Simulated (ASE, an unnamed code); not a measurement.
# How settings change the result for random rock-salt alloy of CaS and PbS (64 atoms)

Aim: see how far forces, energy, pressure and gap of random rock-salt alloy of CaS and PbS (64 atoms) move when the settings change, and what each change costs. A setting counts as converged where the r.m.s. difference of forces stays under 1 % of the r.m.s. force.

Main program and level: unnamed code; Kohn-Sham DFT, PBE, PAW (set soft_2), plane waves.

### 1. The structure

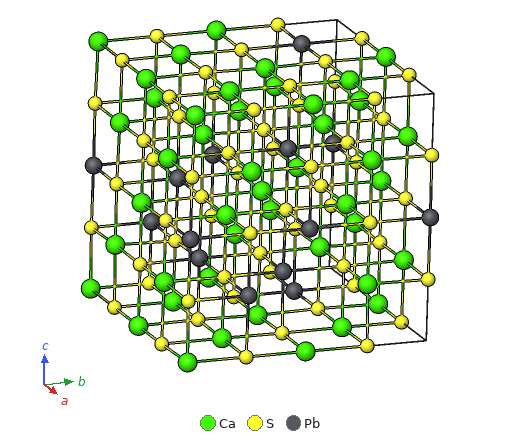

Start, viewed slightly off an axis; calcium green, sulfur yellow, lead dark grey. Some periodic images of atoms are drawn too.

The cell holds 64 atoms: 24 Ca, 32 S and 8 Pb. Cell: a = 11.503 Å, b = 11.503 Å, c = 11.503 Å, α = 90.0°, β = 90.0°, γ = 90.0°. It derives from CaS (rock-salt) and PbS, repeated 2×2×2. Rock-salt CaS, 2 x 2 x 2 conventional cells, 8 of 32 Ca sites given to Pb at random (x = 0.250), lattice by Vegard's rule (a = 5.752 Å); not relaxed, displaced by a Gaussian of 0.02 Å.

What the set-up can't give: The host structure and its lattice constant were typed by rule, without a check against the phase diagram. Only the Γ point is sampled in the main run, in a cell whose shortest periodic width is 12 Å. Spin–orbit coupling is left out, which matters for the levels of the heavy elements.

### 2. Plane-wave single point

The first run fixes the reference, at a cutoff of 420 eV.

input.yaml

```yaml
crystal:
  lattice:
    - [11.503, 0.0, 0.0]
    - [0.0, 11.503, 0.0]
    - [0.0, 0.0, 11.503]
  atoms:
    - { symbol: Ca, position: [0.00096, 0.00458, 0.00048] }
    - { symbol: S, position: [0.25057, 0.00289, 0.99925] }
    - { symbol: Pb, position: [0.9997, 0.25123, 0.24903] }
    - { symbol: S, position: [0.25231, 0.24831, 0.24741] }
    - { symbol: Ca, position: [0.24917, 0.99898, 0.25242] }
    - { symbol: S, position: [0.99996, 0.99994, 0.24783] }
    - { symbol: Ca, position: [0.24804, 0.24855, 0.00027] }
    - { symbol: S, position: [0.00121, 0.24888, 0.00083] }
    - { symbol: Pb, position: [0.00229, 0.00012, 0.49935] }
    - { symbol: S, position: [0.24721, 0.99748, 0.49757] }
    - { symbol: Ca, position: [0.9984, 0.24933, 0.75013] }
    - { symbol: S, position: [0.24641, 0.24995, 0.74901] }
    - { symbol: Ca, position: [0.25041, 0.00165, 0.74648] }
    - { symbol: S, position: [0.99887, 0.99973, 0.74991] }
    - { symbol: Pb, position: [0.25172, 0.25072, 0.50043] }
    - { symbol: S, position: [0.00104, 0.25008, 0.50122] }
    - { symbol: Ca, position: [0.00042, 0.49684, 0.0013] }
    - { symbol: S, position: [0.24843, 0.50145, 0.99699] }
    - { symbol: Ca, position: [0.99688, 0.74817, 0.25052] }
    - { symbol: S, position: [0.25248, 0.74835, 0.25108] }
    - { symbol: Ca, position: [0.24894, 0.49908, 0.25163] }
    - { symbol: S, position: [0.00387, 0.4995, 0.2518] }
    - { symbol: Pb, position: [0.25042, 0.75164, 0.99924] }
    - { symbol: S, position: [0.99944, 0.75404, 0.00068] }
    - { symbol: Pb, position: [0.99778, 0.49968, 0.49693] }
    - { symbol: S, position: [0.25475, 0.49898, 0.50016] }
    - { symbol: Ca, position: [0.99893, 0.74961, 0.7523] }
    - { symbol: S, position: [0.24689, 0.75099, 0.7495] }
    - { symbol: Ca, position: [0.25065, 0.49863, 0.75006] }
    - { symbol: S, position: [0.99834, 0.49714, 0.74818] }
    - { symbol: Ca, position: [0.25008, 0.75086, 0.49926] }
    - { symbol: S, position: [0.9998, 0.75027, 0.50004] }
    - { symbol: Ca, position: [0.50175, 0.00125, 0.99953] }
    - { symbol: S, position: [0.74805, 0.99878, 0.99983] }
    - { symbol: Pb, position: [0.49901, 0.24822, 0.25107] }
    - { symbol: S, position: [0.74997, 0.25116, 0.24881] }
    - { symbol: Ca, position: [0.74788, 0.00061, 0.25098] }
    - { symbol: S, position: [0.50004, 0.00102, 0.24817] }
    - { symbol: Ca, position: [0.74861, 0.2499, 0.00124] }
    - { symbol: S, position: [0.49837, 0.25109, 0.00213] }
    - { symbol: Ca, position: [0.50017, 0.99891, 0.49738] }
    - { symbol: S, position: [0.75149, 0.99784, 0.50091] }
    - { symbol: Ca, position: [0.49895, 0.24863, 0.75128] }
    - { symbol: S, position: [0.75262, 0.25098, 0.752] }
    - { symbol: Ca, position: [0.74821, 0.00071, 0.75106] }
    - { symbol: S, position: [0.5003, 0.00047, 0.74826] }
    - { symbol: Ca, position: [0.74791, 0.25117, 0.49953] }
    - { symbol: S, position: [0.49785, 0.25045, 0.4988] }
    - { symbol: Ca, position: [0.50131, 0.49789, 0.99861] }
    - { symbol: S, position: [0.75094, 0.4999, 0.00088] }
    - { symbol: Ca, position: [0.50133, 0.75022, 0.25211] }
    - { symbol: S, position: [0.74849, 0.74964, 0.2486] }
    - { symbol: Pb, position: [0.74815, 0.49688, 0.24976] }
    - { symbol: S, position: [0.49615, 0.50336, 0.24813] }
    - { symbol: Ca, position: [0.75376, 0.74828, 0.00298] }
    - { symbol: S, position: [0.49885, 0.75058, 0.00218] }
    - { symbol: Ca, position: [0.49972, 0.50083, 0.50088] }
    - { symbol: S, position: [0.75205, 0.49922, 0.49936] }
    - { symbol: Ca, position: [0.50236, 0.74969, 0.74988] }
    - { symbol: S, position: [0.75101, 0.74823, 0.74939] }
    - { symbol: Pb, position: [0.75252, 0.49989, 0.74778] }
    - { symbol: S, position: [0.50095, 0.50061, 0.74788] }
    - { symbol: Ca, position: [0.74894, 0.75226, 0.49997] }
    - { symbol: S, position: [0.50125, 0.74731, 0.50004] }
kpoints:
  mp_grid: { grid: [1, 1, 1] }
hamiltonian:
  xc: pbe
scf:
  occupations: { method: fermi_dirac, width: 0.05 }
output:
  forces: true
  stress: true
  populations: intrinsic
  dos:
    method: { smearing: { sigma: 0.15 } }
    de: 0.1
    projected: { site_lists: { Ca: [Ca], Pb: [Pb], S: [S] } }
  eigenvalues: true
  write_density: true
  write_potential: true
  volumetric_format: npy
```

The run is started by

```console
$ dft run input.yaml --threads 8 --pin off --max-ram 15872MiB --backend cpu --events-out ev --progress --plain --runs-dir out
```

Numbers of over 12 decimals in the logs are rounded to 6 here.

The program printed:

```text
Engine: dft, aarch64-unknown-linux-gnu
Pseudopotentials: kind: paw
Pseudopotential: Ca, paw, valence charge 10, recommended cutoff 420 eV (normal), Ca.paw
Pseudopotential: S, paw, valence charge 6, recommended cutoff 420 eV (normal), S.paw
Pseudopotential: Pb, paw, valence charge 14, recommended cutoff 420 eV (normal), Pb.paw
[... 5 lines on functional and potentials left out ...]
Crystal: 64 atoms, lattice volume = 1522.066 Å³
Basis set: ecut = 420 eV, 29711 PW (Γ), exchange–correlation on 160×160×160 points (8 copies of the dense FFT grid, shifted against one another)
Bands: 336, of which v1, the nominal top of the filled ones, is band 272 counted from 1 (271 counted from 0)
Symmetry: 1 space group operations
Space group: P1 (ITA 1), of the structure as read, at distance tolerance 1.2e-4 Å
k-points: 1
[... 7 lines on functional and potentials left out ...]
Initial density: superposition of atomic densities (neutral atoms: chi_scale 0, normalization atom), corrected by the library's trained network
Initial wavefunctions: pseudopotential atomic-orbital guess
Functional: x = pbe(κ = 0.804, μ = 0.219515), c = pbe(β = 0.066725)
SCF iter   1: F=—  HF=-167831.946974 eV  |F-HF|=—  |Δ(HF+E_count)|=         —  Δρ=3.24e-3  dr2=1.97e-1  ethr=1.77e-3  ⟨swp⟩=12.0  Hψ=1818  notcnv=0  defer=17
preconditioner: auto → Resta (q_TF=auto, 2.298 Å⁻¹)  ε∞=3.6  [insulator: Δε(μ)=1.963 eV  Ē_g=11.107 eV  σ=0.050 eV  W_gap=1.00  n_scr=304 (ndim 8)  ℏωp=17.9 eV  f_vac=0.000  D(μ)=0.00/eV (n_scr^D=0)  ε∞_Penn≈3.6]
SCF iter   2: F=—  HF=-167831.922368 eV  |F-HF|=—  |Δ(HF+E_count)|=   2.46e-2  Δρ=1.63e-3  dr2=3.67e-2  ethr=3.63e-5  ⟨swp⟩=2.0  Hψ=522  notcnv=0  defer=38
SCF iter   3: F=—  HF=-167831.919886 eV  |F-HF|=—  |Δ(HF+E_count)|=   2.48e-3  Δρ=4.61e-4  dr2=3.54e-3  ethr=6.75e-6  ⟨swp⟩=2.0  Hψ=384  notcnv=0  defer=38
SCF iter   4: F=—  HF=-167831.920082 eV  |F-HF|=—  |Δ(HF+E_count)|=   1.95e-4  Δρ=9.02e-5  dr2=2.16e-4  ethr=6.51e-7  ⟨swp⟩=2.0  Hψ=461  notcnv=0  defer=38
SCF iter   5: F=—  HF=-167831.920050 eV  |F-HF|=—  |Δ(HF+E_count)|=   3.18e-5  Δρ=3.25e-5  dr2=1.98e-5  ethr=3.97e-8  ⟨swp⟩=3.0  Hψ=473  notcnv=0  defer=38
SCF iter   6: F=—  HF=-167831.924135 eV  |F-HF|=—  |Δ(HF+E_count)|=   4.08e-3  Δρ=9.72e-6  dr2=2.48e-6  ethr=3.64e-9  ⟨swp⟩=3.0  Hψ=558  notcnv=0  defer=38
SCF iter   7: F=—  HF=-167831.924135 eV  |F-HF|=—  |Δ(HF+E_count)|=   7.36e-7  Δρ=3.29e-6  dr2=1.63e-7  ethr=4.55e-10  ⟨swp⟩=3.0  Hψ=460  notcnv=0  defer=38
SCF iter   8: F=-167831.924135 eV  HF=-167831.924135 eV  |F-HF|=7.10e-9  |Δ(HF+E_count)|=   1.89e-7  Δρ=8.74e-7  dr2=2.12e-8  ethr=1.84e-11  ⟨swp⟩=21.0  Hψ=3000  notcnv=0
SCF 1 converged in 8 iterations: F = -167831.924135 eV  dr2 = 2.12e-8
  greatest PAW one-centre occupation: 0.995 electrons in one spin orbital (limit 2), on the Ca atom at site 6 (counted from 0), in its partial waves of l = 0
SCF converged after 8 iterations
Free energy (F): -167831.924135 eV
Harris-Foulkes:  -167831.924135 eV  (|F-HF|=7.10e-9)
Internal energy: -167831.924135 eV  (E = F + TS)
E sigma→0 (E₀):  -167831.924135 eV
Entropy (-TS):   -0.000000 eV (-0.000 meV/atom)
Fermi energy:    8.111553 eV
--- Per-component energies (eV) ---
  E_band       = -3659.499291
  E_kinetic    = 12438.497950
  E_local      = -30051.965177  (includes V_loc(G=0)·N_el)
  E_nonlocal   = 5228.596455
  E_hartree    = 10551.500559
  E_xc         = -8221.102177
  E_vxc        = -8034.185744  (∫ρ·V_xc dr)
  E_paw        = -123031.189234  (= ΣΔE_a)
  E_vpaw       = -4343.441187  (= ΣTr[D̂ρ^β])
  E_aug_tail   = 0.000302  (compensation charges beyond the density's cutoff)
  E_ewald      = -34746.262813
  E_smearing   = -0.000000  (= −TS)
  E_closure    = 0.000000  (closes the sum)
  Σ components = -167831.924135   (vs F -167831.924135, Δ=0.00e0)
--- Forces (eV/Å), atoms counted from 1 ---
  atom   1  Ca    -0.03914220    -0.25546412    -0.04926226
  atom   2  S      0.03423354     0.46800262    -0.00174840
  atom   3  Pb     0.10180028    -0.19103669     0.17192255
  atom   4  S     -0.16334179     0.05813087    -0.46557739
  atom   5  Ca    -0.01042455     0.00405331    -0.23184104
  atom   6  S     -0.05835118    -0.46005357    -0.40081161
  atom   7  Ca     0.11317781     0.09866753     0.00463420
  atom   8  S     -0.15861222     0.13432092    -0.50796336
  atom   9  Pb    -0.22384153    -0.07793878     0.02149853
  atom  10  S      0.79520126    -0.42682601     0.08179998
  atom  11  Ca     0.06206509    -0.03272712    -0.09918209
  atom  12  S      0.18857570    -0.03752643     0.55850604
  atom  13  Ca    -0.07943292    -0.10689071     0.17252100
  atom  14  S      0.06376572     0.05177531     0.48075056
[...]
atom  63  Ca     0.14999652    -0.14025414    -0.00284534
  atom  64  S      0.00354982     0.18716123     0.06115619
  max |Σ_I F_I| component: 9.30e-5 eV/Å
--- Stress (GPa, compression-positive) ---
        2.000876      -0.003275      -0.004969
       -0.003275       2.032738       0.002030
       -0.004969       0.002030       2.017553
  P = ⅓ Tr σ = 2.0171 GPa (20.171 kbar)
--- Band table (eV) ---
  k-point 0: bands = ["-33.1093", "-33.0957", "-33.0934", "-33.0866", [... 320 levels ...], "11.5754", "11.5814", "11.6035", "11.6211", "11.6314", "11.6419", "11.6634", "11.6671", "11.6796", "11.7037", "11.7089", "11.7099"]
--- intrinsic populations: 64 sites ---
  site symbol       q [e]
     0     Ca      8.4476
     1      S      7.3621
     2     Pb     13.5868
[...]
63      S      7.5656
  spilling = 0.000000 (of n_electrons = 544.000000)
```

Run time: 20 s. Hardware: 8 threads of Arm Neoverse N1, shared host; peak memory 1.8 GiB; 2.3 min of CPU time.

In the SCF lines HF is the Harris–Foulkes energy and dr2 the Hartree energy of the density residual, in eV; the loop may stop once dr2 is under the threshold and the program's other checks hold. Hψ counts applications of the Hamiltonian.

Numbers from this run:

| Quantity | Value |
| --- | --- |
| free energy | -167831.9241 eV |
| free energy per atom | -2622.3738 eV/atom |
| SCF cycles | 8 |
| pressure | 2.017 GPa |
| r.m.s. force component | 0.2621 eV/Å |
| longest force | 1.013 eV/Å |
| Fermi energy | 8.112 eV |
| gap (highest filled to lowest empty level) | 1.895 eV |

The r.m.s. force component of 0.26 eV/Å and the pressure of 2.0 GPa set the scale for the differences below.

### 3. K-mesh 2×2×2

Large cells are often run on few k-points; this run checks whether the reference had enough.

input.yaml, the sections that differ from step 2:

```yaml
kpoints:
  mp_grid: { grid: [2, 2, 2] }
output:
  forces: true
  stress: true
  populations: true
  dos:
    method: { smearing: { sigma: 0.1 } }
    de: 0.1
    projected: { site_lists: { Ca: [Ca], Pb: [Pb], S: [S] } }
  eigenvalues: true
# crystal, hamiltonian, scf: as in step 2
```

The program printed:

```text
[...]
Crystal: 64 atoms, lattice volume = 1522.066 Å³
Basis set: ecut = 420 eV, 29711 PW (Γ), exchange–correlation on 160×160×160 points (8 copies of the dense FFT grid, shifted against one another)
Bands: 336, of which v1, the nominal top of the filled ones, is band 272 counted from 1 (271 counted from 0)
Symmetry: 1 space group operations
[...]
k-points: 8
[...]
SCF iter   1: F=—  HF=-167832.549303 eV  |F-HF|=—  |Δ(HF+E_count)|=         —  Δρ=8.83e-4  dr2=2.84e-2  ethr=1.77e-3  ⟨swp⟩=12.4  Hψ=15164  notcnv=0  defer=98
[...]
SCF iter   6: F=—  HF=-167832.571103 eV  |F-HF|=—  |Δ(HF+E_count)|=   2.81e-6  Δρ=3.95e-6  dr2=4.97e-7  ethr=6.67e-10  ⟨swp⟩=2.0  Hψ=4234  notcnv=0  defer=193
SCF iter   7: F=-167832.571103 eV  HF=-167832.571103 eV  |F-HF|=5.53e-9  |Δ(HF+E_count)|=   5.45e-8  Δρ=1.21e-6  dr2=3.18e-8  ethr=1.84e-11  ⟨swp⟩=17.5  Hψ=17018  notcnv=0
SCF 1 converged in 7 iterations: F = -167832.571103 eV  dr2 = 3.18e-8
[...]
SCF converged after 7 iterations
Free energy (F): -167832.571103 eV
[...]
Internal energy: -167832.571103 eV  (E = F + TS)
E sigma→0 (E₀):  -167832.571103 eV
Entropy (-TS):   -0.000000 eV (-0.000 meV/atom)
Fermi energy:    8.148987 eV
[...]
Σ components = -167832.571103   (vs F -167832.571103, Δ=0.00e0)
--- Forces (eV/Å), atoms counted from 1 ---
  atom   1  Ca    -0.03437221    -0.24115139    -0.04862692
  atom   2  S      0.02733189     0.41592130    -0.00887150
  atom   3  Pb     0.09840509    -0.17797569     0.12021056
  atom   4  S     -0.16905022     0.04935183    -0.41233034
[...]
atom  64  S     -0.01495274     0.19653810     0.05036907
  max |Σ_I F_I| component: 6.48e-5 eV/Å
--- Stress (GPa, compression-positive) ---
        1.821744      -0.002255      -0.006983
       -0.002255       1.800430       0.002220
       -0.006983       0.002220       1.799152
  P = ⅓ Tr σ = 1.8071 GPa (18.071 kbar)
--- Band table (eV; the first three rows and the last of 8) ---
[...]
--- Löwdin populations: 64 sites ---
  site symbol       q [e]
     0     Ca      8.4291
     1      S      7.1423
     2     Pb     13.5603
[...]
63      S      7.2871
  spilling = 0.013151 (of n_electrons = 544.000000)
```

Wall time 2.7 min (8 threads); peak memory 12 GiB; 20 min of CPU time.

The program notes that it cut back its work space to fit the memory limit.

Forces differ from the reference by 24 meV/Å r.m.s., 9.1 % of their size, far over a tolerance of 1 %; the energy by -10 meV/atom, the pressure by -0.21 GPa and the gap by -0.048 eV. It took 2.7 min and 7 cycles; the reference's time can't be set against it, since the two runs asked for unlike analyses. This is the tighter run, so the reference isn't converged in this setting (nor is this run shown to be).

### 4. JTH PAW set (1800 eV)

The potentials are swapped, which tests an error that a higher cutoff doesn't remove. Both sets freeze the same number of core electrons. Besides, the cutoff goes from 420 to 1800 eV.

This step: Kohn-Sham DFT, PBE, PAW (jth set), plane waves (unnamed code).

input.yaml, the sections that differ from step 3:

```yaml
kpoints:
  mp_grid: { grid: [1, 1, 1] }
hamiltonian:
  xc: pbe
  pseudopotentials: { kind: paw, source: jth }
output:
  forces: true
  stress: true
  populations: intrinsic
  dos:
    method: { smearing: { sigma: 0.08 } }
    de: 0.1
    projected: { site_lists: { Ca: [Ca], Pb: [Pb], S: [S] } }
  eigenvalues: true
# crystal, scf: as in step 3
```

The program printed:

```text
Warning: <dir> the checks of this Ca dataset prove no rule for summing its radial tables, as where they were carried onto another mesh than they were made on, and Gregory's rule is taken, under which a leading mesh point left out moves its sums only by what lay on the interval it spanned. [...]
Warning: <dir> the checks of this S dataset prove no rule for summing its radial tables, as where they were carried onto another mesh than they were made on, and Gregory's rule is taken, under which a leading mesh point left out moves its sums only by what lay on the interval it spanned. [...]
Warning: <dir> the checks of this Pb dataset prove no rule for summing its radial tables, as where they were carried onto another mesh than they were made on, and Gregory's rule is taken, under which a leading mesh point left out moves its sums only by what lay on the interval it spanned. [...]
[...]
Crystal: 64 atoms, lattice volume = 1522.066 Å³
Basis set: ecut = 1800 eV, 263787 PW (Γ), exchange–correlation on 320×320×320 points (8 copies of the dense FFT grid, shifted against one another)
Bands: 336, of which v1, the nominal top of the filled ones, is band 272 counted from 1 (271 counted from 0)
Symmetry: 1 space group operations
[...]
k-points: 1
[...]
SCF iter   1: F=—  HF=-167410.468317 eV  |F-HF|=—  |Δ(HF+E_count)|=         —  Δρ=8.95e-2  dr2=7.62e2  ethr=3.10e-3  ⟨swp⟩=10.0  Hψ=2205  notcnv=0
[...]
SCF iter  11: F=—  HF=-167325.768622 eV  |F-HF|=—  |Δ(HF+E_count)|=   1.96e-7  Δρ=2.40e-6  dr2=1.50e-7  ethr=2.39e-10  ⟨swp⟩=3.0  Hψ=513  notcnv=0  defer=51
SCF iter  12: F=-167325.768622 eV  HF=-167325.768622 eV  |F-HF|=2.68e-9  |Δ(HF+E_count)|=   1.44e-8  Δρ=6.64e-7  dr2=7.77e-9  ethr=1.84e-11  ⟨swp⟩=32.0  Hψ=4103  notcnv=0
SCF 1 converged in 12 iterations: F = -167325.768622 eV  dr2 = 7.77e-9
[...]
SCF converged after 12 iterations
Free energy (F): -167325.768622 eV
[...]
Internal energy: -167325.768622 eV  (E = F + TS)
E sigma→0 (E₀):  -167325.768622 eV
Entropy (-TS):   -0.000000 eV (-0.000 meV/atom)
Fermi energy:    8.090097 eV
[...]
Σ components = -167325.768622   (vs F -167325.768622, Δ=0.00e0)
--- Forces (eV/Å), atoms counted from 1 ---
  atom   1  Ca    -0.03914296    -0.25535537    -0.04923781
  atom   2  S      0.03433717     0.47302207    -0.00166346
  atom   3  Pb     0.10231429    -0.19201104     0.17304435
  atom   4  S     -0.16440167     0.05818916    -0.47015361
[...]
atom  64  S      0.00372402     0.18705796     0.06113609
  max |Σ_I F_I| component: 1.69e-5 eV/Å
--- Stress (GPa, compression-positive) ---
        2.014127      -0.003278      -0.004980
       -0.003278       2.046305       0.002058
       -0.004980       0.002058       2.031108
  P = ⅓ Tr σ = 2.0305 GPa (20.305 kbar)
--- Band table (eV) ---
[...]
--- intrinsic populations: 64 sites ---
  site symbol       q [e]
     0     Ca      8.4412
     1      S      7.3673
     2     Pb     13.5888
[...]
63      S      7.5733
  spilling = 0.000000 (of n_electrons = 544.000000)
```

Elapsed: 3.4 min, on 8 threads; peak memory 14 GiB.

Notices of the run: radial quadrature taken.

Keys that differ from the reference: hamiltonian.pseudopotentials.kind = "paw" and hamiltonian.pseudopotentials.source = "jth".

Forces differ from the reference by 2.2 meV/Å r.m.s., 0.85 % of their size; the gap by +0.0079 eV. It took 3.4 min and 12 cycles; the reference's time can't be set against it, since the two runs asked for unlike analyses.

[end of part 1 of 3]

[Logs are printed without paths, hosts, clocks, repeated set-up lines and the standing remarks that a program may print on its own settings, such as how far it seeks lower states.]

[Hosts, paths, dates, database ids (printed as entryN), source tags and the programs' standing remarks are cut or masked in the printed files.]
